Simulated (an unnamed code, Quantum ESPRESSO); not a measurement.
# Au(111), 5 layers: capacitance across a vacuum gap, part 2 of 6

Aim: potential against charge for Au(111), 5 layers facing a metal electrode, and the capacitance that follows.

Quantum ESPRESSO 7.5; plane-wave DFT, PBE, GBRV ultrasoft pseudopotentials; geometry by the unnamed code with PAW datasets.

So far. Step 2 (Geometry from the unnamed code): The relaxation lowers the energy by 11 meV an atom. Held were the atoms numbered 1, 2 and 3; the forces quoted are those on the free ones.

**3. Self-consistent run: charge -0.0216 e**

ESM with bc3 puts vacuum below and a metal electrode at the cell's upper end, z = c/2, which holds the counter charge and sets the zero of potential. tot_charge counts missing electrons, so a negative value adds electrons. The energies and forces that the log prints for charged cells are not used here.

Level of this step: plane-wave DFT, PBE, GBRV ultrasoft pseudopotentials (Quantum ESPRESSO 7.5).

File q0.in:

```
&control
  prefix = 'q0'
  outdir = './out'
  pseudo_dir = './pseudo'
  calculation = 'scf'
  tprnfor = .true.
/
&system
  ibrav = 0
  nat = 5
  ntyp = 1
  ecutwfc = 40
  ecutrho = 200
  occupations = 'smearing'
  smearing = 'mv'
  degauss = 0.02
  assume_isolated = 'esm'
  esm_bc = 'bc3'
  tot_charge = -0.0216
/
&electrons
  conv_thr = 1e-08
  mixing_beta = 0.4
  electron_maxstep = 120
  mixing_mode = 'local-TF'
/
ATOMIC_SPECIES
  Au  196.9666  au_pbe_v1.uspp.F.UPF
CELL_PARAMETERS angstrom
  2.88499566719813 0.00000000000000 0.00000000000000
  1.44249783359907 2.49847953760162 0.00000000000000
  0.00000000000000 0.00000000000000 24.42235639320000
ATOMIC_POSITIONS crystal
  Au  0.666666666667 0.666666666667 -0.136902046916
  Au  0.000000000000 0.000000000000 -0.040449883916
  Au  0.333333333333 0.333333333333 0.056002278984
  Au  0.666666666667 0.666666666667 0.156679391927
  Au  -0.000000000000 -0.000000000000 0.259740316562
K_POINTS automatic
  12 12 1 0 0 0
```

The run is started by

```sh
> OMP_NUM_THREADS=1 mpirun -n 4 pw.x -nk 4 -in q0.in > q0.out
```

What it wrote:

```text
Program PWSCF v.7.5 starts
[citation notice left out]

     Parallel version (MPI & OpenMP), running on       4 processor cores
     Number of MPI processes:                 4
     Threads/MPI process:                     1

     MPI processes distributed on     1 nodes
[...]
Current dimensions of program PWSCF are:
     Max number of different atomic species (ntypx) = 10
     Max number of k-points (npk) =  40000
     Max angular momentum in pseudopotentials (lmaxx) =  4
     Message from routine setup:
     using ibrav=0 with symmetry is DISCOURAGED, use correct ibrav instead

     K-points division:     npool     =       4
     Subspace diagonalization in iterative solution of the eigenvalue problem:
     a serial algorithm will be used

     G-vector sticks info
     --------------------
     sticks:   dense  smooth     PW     G-vecs:    dense   smooth      PW
     Sum         421     313    109                56919    40301    7581

     Using Slab Decomposition

     bravais-lattice index     =            0
     lattice parameter (alat)  =       5.4519  a.u.
     unit-cell volume          =    1187.9691 (a.u.)^3
     number of atoms/cell      =            5
     number of atomic types    =            1
     number of electrons       =        55.02
     number of Kohn-Sham states=           33
     kinetic-energy cutoff     =      40.0000  Ry
     charge density cutoff     =     200.0000  Ry
     scf convergence threshold =      1.0E-08
     mixing beta               =       0.4000
     number of iterations used =            8  local-TF  mixing
     Exchange-correlation= SLA  PW   PBE  PBE
                           (   1   4   3   4   0   0   0)

     Effective Screening Medium Method
     =================================
     Boundary Conditions: Vacuum-Slab-Metal
     total charge in unit cell        =  -0.0216
     grid points for fit at edges     =        4

     celldm(1)=   5.451852  celldm(2)=   0.000000  celldm(3)=   0.000000
     celldm(4)=   0.000000  celldm(5)=   0.000000  celldm(6)=   0.000000

     crystal axes: (cart. coord. in units of alat)
               a(1) = (   1.000000   0.000000   0.000000 )
               a(2) = (   0.500000   0.866025   0.000000 )
               a(3) = (   0.000000   0.000000   8.465301 )

     reciprocal axes: (cart. coord. in units 2 pi/alat)
               b(1) = (  1.000000 -0.577350  0.000000 )
               b(2) = (  0.000000  1.154701  0.000000 )
               b(3) = (  0.000000  0.000000  0.118129 )

     PseudoPot. # 1 for Au read from file:
     ./pseudo/au_pbe_v1.uspp.F.UPF
     Pseudo is Ultrasoft + core correction, Zval = 11.0
     Generated by new atomic code, or converted to UPF format
     Using radial grid of  985 points,  7 beta functions with:
                l(1) =   0
                l(2) =   0
                l(3) =   1
                l(4) =   1
                l(5) =   2
                l(6) =   2
                l(7) =   3
     Q(r) pseudized with  6 coefficients,  rinner =    1.900   1.900   1.900
                                                       1.900   1.900   1.900
                                                       1.900

     atomic species   valence    mass     pseudopotential
     Au               11.00   196.96660     Au( 1.00)

      6 Sym. Ops. (no inversion) found

   Cartesian axes

     site n.     atom                  positions (alat units)
         1        Au     tau(   1) = (   1.0000000   0.5773503  -1.1589170  )
         2        Au     tau(   2) = (   0.0000000   0.0000000  -0.3424204  )
         3        Au     tau(   3) = (   0.5000000   0.2886751   0.4740761  )
         4        Au     tau(   4) = (   1.0000000   0.5773503   1.3263382  )
         5        Au     tau(   5) = (   0.0000000   0.0000000   2.1987799  )

     number of k points=    19  Marzari-Vanderbilt smearing, width (Ry)=  0.0200
                       cart. coord. in units 2pi/alat
        k(    1) = (   0.0000000   0.0000000   0.0000000), wk =   0.0138889
        k(    2) = (   0.0000000   0.0962250   0.0000000), wk =   0.0833333
        k(    3) = (   0.0000000   0.1924501   0.0000000), wk =   0.0833333
        k(    4) = (   0.0000000   0.2886751   0.0000000), wk =   0.0833333
        k(    5) = (   0.0000000   0.3849002   0.0000000), wk =   0.0833333
        k(    6) = (   0.0000000   0.4811252   0.0000000), wk =   0.0833333
        k(    7) = (   0.0000000  -0.5773503   0.0000000), wk =   0.0416667
        k(    8) = (   0.0833333   0.1443376   0.0000000), wk =   0.0833333
        k(    9) = (   0.0833333   0.2405626   0.0000000), wk =   0.1666667
        k(   10) = (   0.0833333   0.3367877   0.0000000), wk =   0.1666667
[...]
k(   19) = (   0.3333333  -0.5773503   0.0000000), wk =   0.0277778

     Dense  grid:    56919 G-vectors     FFT dimensions: (  25,  25, 216)

     Smooth grid:    40301 G-vectors     FFT dimensions: (  24,  24, 192)

     Check: negative core charge=   -0.000006

     Initial potential from superposition of free atoms

     starting charge      54.9994, renormalised to      55.0216

     negative rho (up, down):  3.960E-05 0.000E+00
     Starting wfcs are   45 randomized atomic wfcs

     Self-consistent Calculation

     iteration #  1     ecut=    40.00 Ry     beta= 0.40
     Davidson diagonalization with overlap
     ethr =  1.00E-02,  avg # of iterations =  4.7

     negative rho (up, down):  4.584E-03 0.000E+00

     total energy              =    -574.80595972 Ry
     estimated scf accuracy    <       3.06201895 Ry

     iteration #  2     ecut=    40.00 Ry     beta= 0.40
[...]
negative rho (up, down):  9.869E-03 0.000E+00

[...]
total energy              =    -574.81583234 Ry
     estimated scf accuracy    <       0.58858186 Ry

     iteration #  3     ecut=    40.00 Ry     beta= 0.40
[...]
negative rho (up, down):  1.509E-02 0.000E+00

[...]
total energy              =    -574.83054529 Ry
     estimated scf accuracy    <       0.07326330 Ry

     iteration #  4     ecut=    40.00 Ry     beta= 0.40
[...]
c_bands:  2 eigenvalues not converged
     c_bands:  2 eigenvalues not converged
     c_bands:  1 eigenvalues not converged
[...]
negative rho (up, down):  5.299E-03 0.000E+00

[...]
total energy              =    -574.90004558 Ry
     estimated scf accuracy    <       0.00171931 Ry

     iteration # 10     ecut=    40.00 Ry     beta= 0.40
[...]
c_bands:  1 eigenvalues not converged
[...]
negative rho (up, down):  4.496E-03 0.000E+00

[...]
total energy              =    -574.89929154 Ry
     estimated scf accuracy    <       0.00096233 Ry

     iteration # 11     ecut=    40.00 Ry     beta= 0.40
[...]
c_bands:  1 eigenvalues not converged
[...]
negative rho (up, down):  3.713E-04 0.000E+00

[...]
total energy              =    -574.89856087 Ry
     estimated scf accuracy    <       0.00036415 Ry

     iteration # 12     ecut=    40.00 Ry     beta= 0.40
[...]
c_bands:  2 eigenvalues not converged
     c_bands:  2 eigenvalues not converged
     c_bands:  1 eigenvalues not converged
     c_bands:  1 eigenvalues not converged
[...]
negative rho (up, down):  6.029E-04 0.000E+00

[...]
total energy              =    -574.89877351 Ry
     estimated scf accuracy    <       0.00004654 Ry

     iteration # 13     ecut=    40.00 Ry     beta= 0.40
[...]
c_bands:  1 eigenvalues not converged
[...]
negative rho (up, down):  1.650E-04 0.000E+00

[...]
total energy              =    -574.89885018 Ry
     estimated scf accuracy    <       0.00007365 Ry

     iteration # 14     ecut=    40.00 Ry     beta= 0.40
[...]
c_bands:  1 eigenvalues not converged
[...]
negative rho (up, down):  3.991E-04 0.000E+00

[...]
total energy              =    -574.89944418 Ry
     estimated scf accuracy    <       0.00016100 Ry

[...]
iteration # 19     ecut=    40.00 Ry     beta= 0.40
[...]
negative rho (up, down):  1.314E-04 0.000E+00

[...]
total energy              =    -574.89895084 Ry
     estimated scf accuracy    <       0.00000113 Ry

     iteration # 20     ecut=    40.00 Ry     beta= 0.40
[...]
negative rho (up, down):  1.202E-04 0.000E+00

[...]
total energy              =    -574.89897520 Ry
     estimated scf accuracy    <       0.00000062 Ry

     iteration # 21     ecut=    40.00 Ry     beta= 0.40
[...]
negative rho (up, down):  6.684E-05 0.000E+00

[...]
total energy              =    -574.89903937 Ry
     estimated scf accuracy    <       0.00000035 Ry

     iteration # 22     ecut=    40.00 Ry     beta= 0.40
[...]
c_bands:  1 eigenvalues not converged
[...]
negative rho (up, down):  6.120E-05 0.000E+00

[...]
total energy              =    -574.89904579 Ry
     estimated scf accuracy    <       0.00000020 Ry

     iteration # 23     ecut=    40.00 Ry     beta= 0.40
[...]
negative rho (up, down):  5.390E-05 0.000E+00

[...]
total energy              =    -574.89905657 Ry
     estimated scf accuracy    <       0.00000006 Ry

     iteration # 24     ecut=    40.00 Ry     beta= 0.40
[...]
negative rho (up, down):  5.498E-05 0.000E+00

[...]
total energy              =    -574.89905146 Ry
     estimated scf accuracy    <       0.00000022 Ry

     iteration # 25     ecut=    40.00 Ry     beta= 0.40
[...]
negative rho (up, down):  5.380E-05 0.000E+00

[...]
total energy              =    -574.89904868 Ry
     estimated scf accuracy    <       0.00000004 Ry

     iteration # 26     ecut=    40.00 Ry     beta= 0.40
[...]
negative rho (up, down):  5.355E-05 0.000E+00

[...]
End of self-consistent calculation

          k = 0.0000 0.0000 0.0000 (  5193 PWs)   bands (ev):

   -12.3275 -11.4310 -10.5250 -10.0946  -9.8908  -7.7127  -7.6014  -7.5489
    -7.5489  -7.4250  -7.4250  -7.2972  -7.2972  -7.2020  -7.0577  -7.0577
    -6.8300  -6.8300  -6.1290  -6.0741  -6.0741  -5.8723  -5.8723  -5.5161
    -5.5161  -5.1014  -5.1014  -4.9435  -4.9435  -3.9618  -3.0071   0.3307
     1.4747

          k = 0.0000 0.0962 0.0000 (  5159 PWs)   bands (ev):

   -12.1147 -11.2213 -10.3175  -9.9042  -9.6903  -7.8148  -7.7055  -7.6255
    -7.4378  -7.4177  -7.3605  -7.3168  -7.2568  -7.1663  -7.0829  -6.9350
    -6.9034  -6.7040  -6.5437  -6.1736  -6.1561  -5.8693  -5.8270  -5.5224
    -5.4882  -5.3600  -5.1059  -4.9386  -4.9327  -3.5226  -2.3856   0.4833
     1.5052

          k = 0.0000 0.1925 0.0000 (  5135 PWs)   bands (ev):

   -11.5155 -10.6486  -9.7775  -9.4193  -9.1724  -8.1431  -7.9048  -7.8257
    -7.5850  -7.4723  -7.3001  -7.1678  -7.1162  -7.0348  -7.0098  -6.9227
    -6.7931  -6.6279  -6.4096  -6.3897  -6.1836  -6.0759  -5.8748  -5.8410
    -5.5423  -5.3706  -5.1224  -4.9254  -4.3766  -2.7751  -1.1424   0.9411
     1.8737

          k = 0.0000 0.2887 0.0000 (  5078 PWs)   bands (ev):

   -10.6923  -9.9594  -9.3274  -9.0206  -8.7271  -8.5252  -8.1136  -7.9188
    -7.7110  -7.4748  -7.3417  -7.1436  -7.0371  -6.9305  -6.7222  -6.5839
    -6.5572  -6.4168  -6.2549  -6.2155  -5.9863  -5.8737  -5.7987  -5.6450
    -5.5209  -5.1475  -5.0618  -4.9080  -3.7632  -2.0162   0.2679   1.7122
     2.5716

          k = 0.0000 0.3849 0.0000 (  5092 PWs)   bands (ev):

   -10.0581  -9.6054  -9.3312  -9.1074  -8.8840  -8.7056  -8.3979  -7.8364
    -7.6331  -7.4023  -7.1552  -7.0987  -7.0120  -6.5528  -6.4306  -6.0318
    -6.0103  -5.8892  -5.6587  -5.5999  -5.5136  -5.4900  -5.3557  -5.2334
    -5.1524  -5.0126  -4.8646  -4.5637  -2.9830  -1.1449   1.5752   2.7874
     3.5817

          k = 0.0000 0.4811 0.0000 (  5034 PWs)   bands (ev):

    -9.8958  -9.6611  -9.3739  -9.3087  -9.0688  -8.8228  -8.5963  -7.9351
    -7.6485  -7.5568  -7.2700  -6.8553  -6.6225  -6.5459  -5.9716  -5.8196
    -5.4925  -5.3742  -5.1036  -5.0463  -5.0307  -4.9233  -4.8225  -4.6461
    -4.4950  -4.4448  -3.9275  -3.3000  -1.7873   0.0281   0.7805   1.4629
     2.3557

[...]
the Fermi energy is    -2.9856 ev

!    total energy              =    -574.89904609 Ry
     estimated scf accuracy    <          4.4E-09 Ry
     smearing contrib. (-TS)   =      -0.00034972 Ry
     internal energy E=F+TS    =    -574.89869637 Ry

     The total energy is F=E-TS. E is the sum of the following terms:
     one-electron contribution =  -48964.92849422 Ry
     hartree contribution      =   24514.40112512 Ry
     xc contribution           =    -311.15539783 Ry
     ewald contribution        =   24186.78407057 Ry

     convergence has been achieved in  26 iterations

     negative rho (up, down):  5.355E-05 0.000E+00

     Forces acting on atoms (cartesian axes, Ry/au):

     atom    1 type  1   force =     0.00000000    0.00000000   -0.01926826
     atom    2 type  1   force =     0.00000000    0.00000000    0.00516990
     atom    3 type  1   force =     0.00000000    0.00000000    0.01391147
     atom    4 type  1   force =     0.00000000    0.00000000   -0.00003949
     atom    5 type  1   force =     0.00000000    0.00000000    0.00041107

     Total force =     0.024325     Total SCF correction =     0.000499

[...]
=------------------------------------------------------------------------------=
   JOB DONE.
=------------------------------------------------------------------------------=
[...]
```

Read from the output:

- Fermi energy: -2.986 eV
- vacuum line at the lower end of the cell, over the Fermi level: 5.212 eV
- slope of the potential above: -0.5399 eV/Å
- vacuum line at the upper end of the cell, over the Fermi level: 2.987 eV

The potential energy, planar mean oscillates, so the rows of the table below give means over windows of 1.24 Å about each position, cut where the curve ends. Its maxima inside the range that stand out by 2 % of the span (Å: eV): -3.4: -1.82, -2.1: 0.440, -1.0: -2.17, 0.2: 0.370, 1.4: -2.06, 2.6: 1.10, 3.8: -2.08, 5.1: 1.58, 6.3: -1.65, 8.5: 4.80. Its minima: -3.7: -2.49, -2.9: -2.65, -1.5: -3.00, -0.6: -2.99, 0.9: -2.90, 1.8: -2.88, 3.4: -2.85, 4.3: -2.84, 5.9: -2.43, 6.8: -2.32.

Electrostatic potential energy of an electron; zero at the Fermi level. The potential energy, planar mean by z; means over each step:

```csv
z (Å),"potential energy, planar mean (eV)"
-11.59,5.21
-10.35,5.21
-9.11,5.21
-7.87,5.21
-6.63,5.20
-5.39,4.87
-4.15,0.0289
-2.91,-1.80
-1.67,-1.61
-0.43,-1.85
0.81,-1.78
2.05,-1.33
3.29,-1.67
4.53,-1.14
5.77,-1.17
7.01,-0.455
8.25,4.55
9.49,4.43
10.73,3.79
11.97,3.25
```

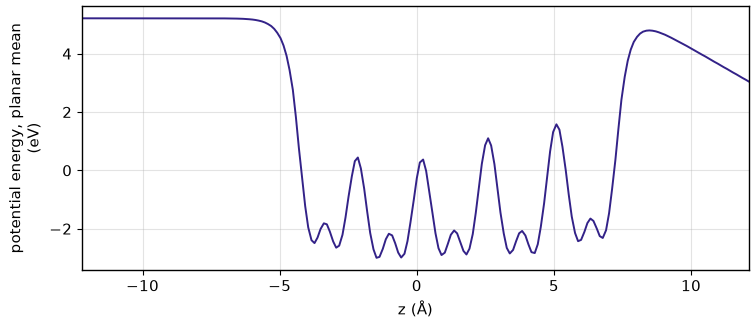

Potential energy, planar mean, plotted against z.

Routines nest. By routine:

```csv
routine,calls
PWSCF,1
electrons,1
c_bands,26
cegterg,130
h_psi,1221
fftw,36604
vloc_psi,1221
sum_band,26
mix_rho,26
calbec,1371
add_vuspsi,1221
s_psi,1221
h_psi:calbec,1221
ffts,3128
```

The run needed 26 iterations to bring the estimated error under 1e-08 Ry.

Inside the slab this potential holds the local part of the pseudopotentials, which can be repulsive at the nuclei; only its value in the vacuum has a meaning of its own.

Gauss's law asks for a slope of 180.95 q/A = -0.542 eV/Å in the gap; the run gives -0.540.

**4. Self-consistent run: charge -0.0108 e**

The charge is stepped; where the run before has converged, its density is the start.

q1.in is the input of step 3 with these lines changed:

```diff
@@ -1,3 +1,3 @@
 &control
-  prefix = 'q0'
+  prefix = 'q1'
   outdir = './out'
@@ -18,3 +18,3 @@
   esm_bc = 'bc3'
-  tot_charge = -0.0216
+  tot_charge = -0.0108
 /
@@ -25,2 +25,3 @@
   mixing_mode = 'local-TF'
+  startingpot = 'file'
 /
```

The run is started by

```sh
> cp -r out/q0.save out/q1.save
> OMP_NUM_THREADS=1 mpirun -n 4 pw.x -nk 4 -in q1.in > q1.out
```

What it wrote:

```text
[banner, memory and clock lines left out]
Program PWSCF v.7.5 starts
[...]
Message from routine setup:
[...]
number of electrons       =        55.01
     number of Kohn-Sham states=           33
     kinetic-energy cutoff     =      40.0000  Ry
     charge density cutoff     =     200.0000  Ry
[...]
number of k points=    19  Marzari-Vanderbilt smearing, width (Ry)=  0.0200
[...]
Dense  grid:    56919 G-vectors     FFT dimensions: (  25,  25, 216)
[...]
The initial density is read from file :
[...]
negative rho (up, down):  5.354E-05 0.000E+00
     Starting wfcs are   45 randomized atomic wfcs
[...]
negative rho (up, down):  8.698E-05 0.000E+00
[...]
estimated scf accuracy    <       0.54556135 Ry
[...]
negative rho (up, down):  3.077E-04 0.000E+00
[...]
estimated scf accuracy    <       0.20212697 Ry
[...]
negative rho (up, down):  2.057E-04 0.000E+00
[...]
estimated scf accuracy    <       0.00499396 Ry
[...]
negative rho (up, down):  2.083E-06 0.000E+00
[...]
estimated scf accuracy    <       0.00277422 Ry
[...]
negative rho (up, down):  7.111E-08 0.000E+00
[...]
estimated scf accuracy    <       0.00076350 Ry
[...]
negative rho (up, down):  6.340E-08 0.000E+00
[...]
estimated scf accuracy    <       0.00061948 Ry
[...]
negative rho (up, down):  6.831E-08 0.000E+00
[...]
estimated scf accuracy    <       0.00054478 Ry
[...]
negative rho (up, down):  2.731E-08 0.000E+00
[...]
estimated scf accuracy    <       0.00087500 Ry
[...]
negative rho (up, down):  1.121E-07 0.000E+00
[...]
estimated scf accuracy    <       0.00062288 Ry
[...]
negative rho (up, down):  2.645E-07 0.000E+00
[...]
estimated scf accuracy    <       0.00019339 Ry
[...]
negative rho (up, down):  1.980E-07 0.000E+00
[...]
estimated scf accuracy    <       0.00004425 Ry
[...]
negative rho (up, down):  1.801E-07 0.000E+00
[...]
estimated scf accuracy    <       0.00002815 Ry
[...]
negative rho (up, down):  1.645E-07 0.000E+00
[...]
estimated scf accuracy    <       0.00002966 Ry
[...]
negative rho (up, down):  4.679E-07 0.000E+00
[...]
estimated scf accuracy    <       0.00001957 Ry
[...]
negative rho (up, down):  9.794E-06 0.000E+00
[...]
estimated scf accuracy    <       0.00000943 Ry
[...]
negative rho (up, down):  3.658E-06 0.000E+00
[...]
estimated scf accuracy    <       0.00000851 Ry
[...]
negative rho (up, down):  3.340E-05 0.000E+00
[...]
estimated scf accuracy    <       0.00000330 Ry
[...]
negative rho (up, down):  6.146E-05 0.000E+00
[...]
estimated scf accuracy    <       0.00000475 Ry
[...]
negative rho (up, down):  4.539E-05 0.000E+00
[...]
estimated scf accuracy    <       0.00000104 Ry
[...]
negative rho (up, down):  4.491E-05 0.000E+00
[...]
estimated scf accuracy    <       0.00000008 Ry
[...]
negative rho (up, down):  4.987E-05 0.000E+00
[...]
estimated scf accuracy    <       0.00000011 Ry
[...]
negative rho (up, down):  5.298E-05 0.000E+00
[...]
estimated scf accuracy    <       0.00000003 Ry
[...]
negative rho (up, down):  5.751E-05 0.000E+00
[...]
the Fermi energy is    -4.1539 ev
!    total energy              =    -574.89608805 Ry
     estimated scf accuracy    <          7.4E-09 Ry
     smearing contrib. (-TS)   =      -0.00033544 Ry
     internal energy E=F+TS    =    -574.89575260 Ry
[...]
one-electron contribution =  -48960.23531713 Ry
     hartree contribution      =   24509.70665390 Ry
     xc contribution           =    -311.15115993 Ry
     ewald contribution        =   24186.78407057 Ry
     convergence has been achieved in  23 iterations
     negative rho (up, down):  5.751E-05 0.000E+00
[...]
Total force =     0.024471     Total SCF correction =     0.000623
[...]
```

Numbers from this step:

| Property | Result |
| --- | --- |
| Fermi energy | -4.154 eV |
| vacuum line at the lower end of the cell, over the Fermi level | 5.220 eV |
| slope of the potential above | -0.2699 eV/Å |
| vacuum line at the upper end of the cell, over the Fermi level | 4.155 eV |

The electrode's potential over the Fermi level goes from 2.987 to 4.155 eV, the far face's from 5.212 to 5.220 eV.

(Part 2 of 6 ends here.)

[Logs are printed without paths, hosts, clocks, repeated set-up lines and the standing remarks that a program may print on its own settings, such as how far it seeks lower states.]

[Hosts, paths, dates, database ids (printed as entryN), source tags and the programs' standing remarks are cut or masked in the printed files.]

[Maps of the electrostatic potential energy from the unnamed code leave out the sawtooth potential of an applied field or a dipole correction, so their vacuum need not be flat; planar profiles and work functions include it.]
